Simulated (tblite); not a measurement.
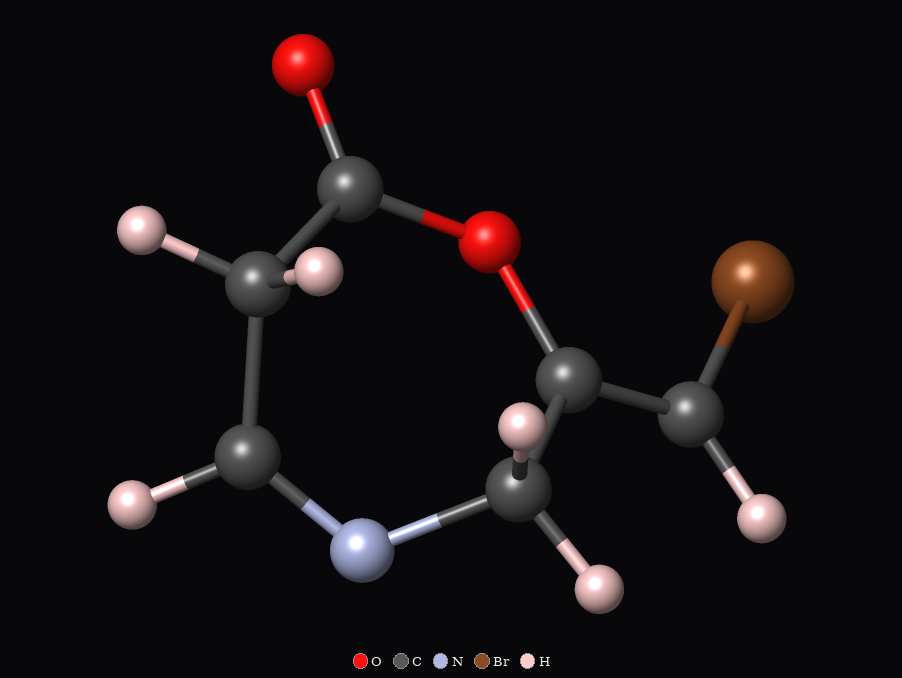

(Drawn from a calculation with tblite.)

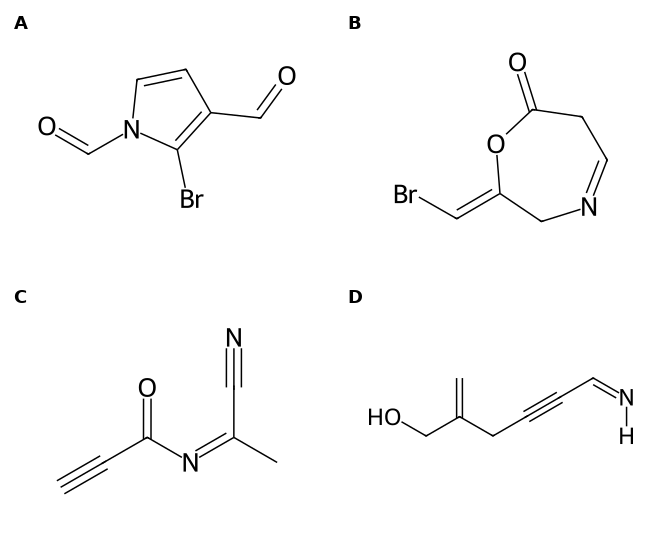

> Which structural formula matches the 3D model?

B, `O=C1CC=NC/C(=C/Br)O1`.

Run times: 4 timed runs behind this (inputs of 13 to 18 atoms) needed 0.41 to 1.1 s of wall time each, on one thread of Intel Xeon at 2.7 GHz. The hosts were shared with other jobs.
